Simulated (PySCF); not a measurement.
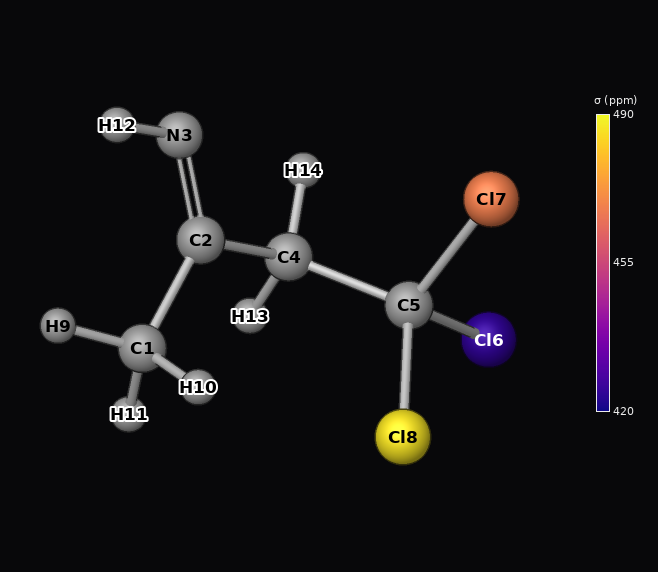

Atoms are coloured by their isotropic NMR shieldings (Cl only, the others grey). Geometry: an image of a reaction path computed with GFN2-xTB, not a minimum. Method: GIAO PBE0/pcSseg-1 NMR shielding, non-relativistic, gas phase (PySCF 2.14.0).

Give the isotropic NMR shieldings of the Cl atoms atom by atom.

```tsv
atom	σ (ppm)
Cl6	424.6
Cl7	468.0
Cl8	486.6
```

The PBE0/pcSseg-1 NMR shielding run behind this (14 atoms in its input) needed 69 s of wall time on one thread (processor not recorded).
